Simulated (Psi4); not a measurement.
# N2H4 (hydrazine) at B3LYP/6-31G(d) (spherical functions)

What is the vertical ionisation energy of N2H4 (hydrazine) at B3LYP/6-31G* (spherical functions)? 

Program for the calculation: Psi4 1.11.

### 1 The structure to begin with

The species is N2H4 (6 atoms), meant as a singlet with charge 0. As SMILES, `NN`. The shape is that of a PBE0-D4/def2-TZVP optimisation. This is one conformer, not always the lowest.

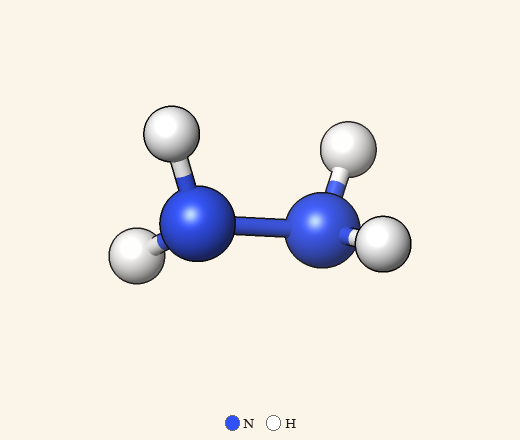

The structure, seen from a chosen angle (nitrogen blue, hydrogen white).

### 2 Energy and gradient at B3LYP/6-31G(d) (spherical functions)

h4n2.xyz

```xyz
6
H4N2
N     -0.135100    -0.701700     0.195900
N      0.447300     0.583800     0.089900
H     -1.076200    -0.737600    -0.180500
H      0.438700    -1.352200    -0.322700
H      0.103900     1.104700    -0.709700
H      0.221500     1.102900     0.927100
```

run.py

```python
import psi4

psi4.set_memory(1600000000)
psi4.set_num_threads(1)
psi4.set_output_file('psi4.out', False)

with open('h4n2.xyz') as f:
    atoms = ''.join(f.readlines()[2:])
m = psi4.geometry('0 1\n' + atoms + 'symmetry c1\nno_reorient\nno_com')

psi4.set_options({
    'basis': '6-31G*',
    'puream': True,
    'e_convergence': 1e-09,
    'd_convergence': 1e-08,
    'scf_type': 'pk',
    'dft_radial_points': 99,
    'dft_spherical_points': 590,
})

e_tot = psi4.gradient('b3lyp')
print('gradient / Eh bohr^-1')
print(e_tot.np.round(6))
```

Run with:

```
$ python run.py
```

psi4.out:

```text
[...]
  Running in c1 symmetry.
[...]
  Nuclear repulsion =   41.833711016275608
[...]
  Multiplicity = 1
[...]
  Nalpha       = 9
  Nbeta        = 9
[...]
    Number of basis functions: 36
[...]
   @RKS iter   1:  -111.62810536387045   -1.32941e-01   1.94810e-02 ADIIS/DIIS
[...]
   @RKS iter  10:  -111.85374571922608    1.42109e-14   5.03257e-09 DIIS
[...]
    Orbital Energies [Eh]
    ---------------------
    Doubly Occupied:
       1A    -14.323056     2A    -14.323014     3A     -0.943106
       4A     -0.741880     5A     -0.497721     6A     -0.484553
       7A     -0.448340     8A     -0.239856     9A     -0.236291
[...]
  @RKS Final Energy:  -111.85374571922608
   => Energetics <=
    Nuclear Repulsion Energy =             41.8337110162756076
    One-Electron Energy =                -233.9779088676338290
    Two-Electron Energy =                  92.7074036394252801
    DFT Exchange-Correlation Energy =     -12.4169515072931311
    Empirical Dispersion Energy =           0.0000000000000000
    VV10 Nonlocal Energy =                  0.0000000000000000
    Total Energy =                       -111.8537457192260831
[...]
 Multipole Moments:
 ------------------------------------------------------------------------------------
     Multipole            Electronic (a.u.)      Nuclear  (a.u.)        Total (a.u.)
 ------------------------------------------------------------------------------------
 L = 1.  Multiply by 2.5417464519 to convert [e a0] to [Debye]
 Dipole X            :         -4.1275127            3.5400240           -0.5874888
 Dipole Y            :          1.5588088           -1.3369812            0.2218275
 Dipole Z            :         -3.7783747            3.2405024           -0.5378723
 Magnitude           :                                                    0.8268356
[...]
  -Total Gradient:
     Atom            X                  Y                   Z
    ------   -----------------  -----------------  -----------------
       1        0.001689239698     0.003852343674    -0.007502002862
       2       -0.008393207069    -0.001320590512     0.001357648632
       3        0.004760417189     0.000931291355     0.002778429922
       4       -0.002259929915     0.002571860877     0.003183717120
       5        0.002263676385    -0.003584241883     0.003650951766
       6        0.001939812794    -0.002450659957    -0.003468731371
[...]
```

The script printed:

```text
gradient / Eh bohr^-1
[[ 0.001689  0.003852 -0.007502]
 [-0.008393 -0.001321  0.001358]
 [ 0.00476   0.000931  0.002778]
 [-0.00226   0.002572  0.003184]
 [ 0.002264 -0.003584  0.003651]
 [ 0.00194  -0.002451 -0.003469]]
```

Run time: 6.9 s. Hardware: 1 thread of INTEL XEON PLATINUM 8581C at 2.10GHz (Emerald Rapids), shared host; peak memory 0.58 GiB.

### 3 The doublet cation, same level

h4n2.xyz is that of step 2.

job.py

```python
import psi4

psi4.set_memory(1600000000)
psi4.set_num_threads(1)
psi4.set_output_file('output.dat', False)

with open('h4n2.xyz') as f:
    atoms = ''.join(f.readlines()[2:])
molecule = psi4.geometry('1 2\n' + atoms + 'symmetry c1')

options = {'basis': '6-31G*', 'reference': 'uks', 'puream': True, 'e_convergence': 1e-09, 'd_convergence': 1e-08, 'scf_type': 'pk', 'dft_radial_points': 99, 'dft_spherical_points': 590, 'maxiter': 200}
psi4.set_options(options)

result, w = psi4.gradient("b3lyp", molecule=molecule, return_wfn=True)
psi4.oeprop(w, "QUADRUPOLE", "MULLIKEN_CHARGES", "WIBERG_LOWDIN_INDICES", title="B3LYP")
print('gradient / Eh bohr^-1')
print(result.np.round(6))
print(f'energy = {w.energy():.10f} Eh')
```

Run with:

```
$ python job.py
```

output.dat (excerpt; [...] marks lines left out):

```text
[...]
  Running in c1 symmetry.
[...]
  Nuclear repulsion =   41.833711016275608
[...]
  Multiplicity = 2
[...]
  Nalpha       = 9
  Nbeta        = 8
[...]
    Number of basis functions: 36
[...]
   @UKS iter   1:  -111.43540283666000    5.97611e-02   1.01697e-02 ADIIS/DIIS
[...]
   @UKS iter  14:  -111.49710971696075   -3.69482e-13   1.98643e-09 DIIS
[...]
   @S^2 Observed:                7.536226380E-01
[...]
  @UKS Final Energy:  -111.49710971696075
   => Energetics <=
    Nuclear Repulsion Energy =             41.8337110162756076
    One-Electron Energy =                -227.7304159124465741
    Two-Electron Energy =                  86.5132832763304265
    DFT Exchange-Correlation Energy =     -12.1136880971202014
    Empirical Dispersion Energy =           0.0000000000000000
    VV10 Nonlocal Energy =                  0.0000000000000000
    Total Energy =                       -111.4971097169607503
[...]
  -Total Gradient:
     Atom            X                  Y                   Z
    ------   -----------------  -----------------  -----------------
       1       -0.007110417777    -0.024720169272     0.019053964506
       2        0.026974025557     0.017224543515    -0.000882820072
       3        0.010011559107    -0.002600656338     0.015910413580
       4       -0.017362529238     0.028261232595    -0.018781731496
       5        0.015796641033    -0.007148351564     0.007722558204
       6       -0.028309291067    -0.011016579180    -0.023022397778
[...]
 Multipole Moments:
 ------------------------------------------------------------------------------------
     Multipole            Electronic (a.u.)      Nuclear  (a.u.)        Total (a.u.)
 ------------------------------------------------------------------------------------
 L = 1.  Multiply by 2.5417464519 to convert [e a0] to [Debye]
[...]
  Mulliken Charges: (a.u.)
   Center  Symbol    Alpha    Beta     Spin     Total
       1     N     3.93710  3.44482  0.49227 -0.38192
       2     N     3.93714  3.44474  0.49239 -0.38188
       3     H     0.28002  0.29489 -0.01487  0.42509
       4     H     0.28287  0.26033  0.02254  0.45680
       5     H     0.28001  0.29489 -0.01488  0.42509
       6     H     0.28286  0.26033  0.02254  0.45681
   Total alpha =  9.00000, Total beta =  8.00000, Total charge =  1.00000
  Wiberg Bond Indices using Orthogonal Lowdin Orbitals:
[...]
```

The script printed:

```text
gradient / Eh bohr^-1
[[-0.00711  -0.02472   0.019054]
 [ 0.026974  0.017225 -0.000883]
 [ 0.010012 -0.002601  0.01591 ]
 [-0.017363  0.028261 -0.018782]
 [ 0.015797 -0.007148  0.007723]
 [-0.028309 -0.011017 -0.023022]]
energy = -111.4971097170 Eh
```

Wall time 12 s (1 thread of INTEL XEON PLATINUM 8581C at 2.10GHz (Emerald Rapids), shared host); peak memory 0.58 GiB.

### 4 Summary of results

Level: B3LYP/6-31G* (spherical functions).

```
                                          quantity          value
                        singlet N2H4: total energy  -111.85375 Eh
                       singlet N2H4: dipole moment         2.10 D
                         singlet N2H4: HOMO energy       -6.43 eV
                         singlet N2H4: LUMO energy        2.20 eV
                       singlet N2H4: HOMO–LUMO gap        8.63 eV
            singlet N2H4: largest force on an atom     0.442 eV/Å
                      doublet cation: total energy  -111.49711 Eh
doublet cation: HOMO energy (highest over α and β)      -15.05 eV
 doublet cation: LUMO energy (lowest over α and β)      -12.99 eV
                              doublet cation: ⟨S²⟩          0.754
          doublet cation: largest force on an atom     1.960 eV/Å
vertical ionisation energy (to the doublet cation)       9.705 eV
```

Removing an electron at fixed nuclei costs 9.70 eV (224 kcal/mol). The largest force (singlet N2H4) is 0.44 eV/Å: the shape isn't a stationary point for this species at this level. −ε(HOMO) before ionisation, 6.43 eV, is 3.27 eV below this ionisation energy.
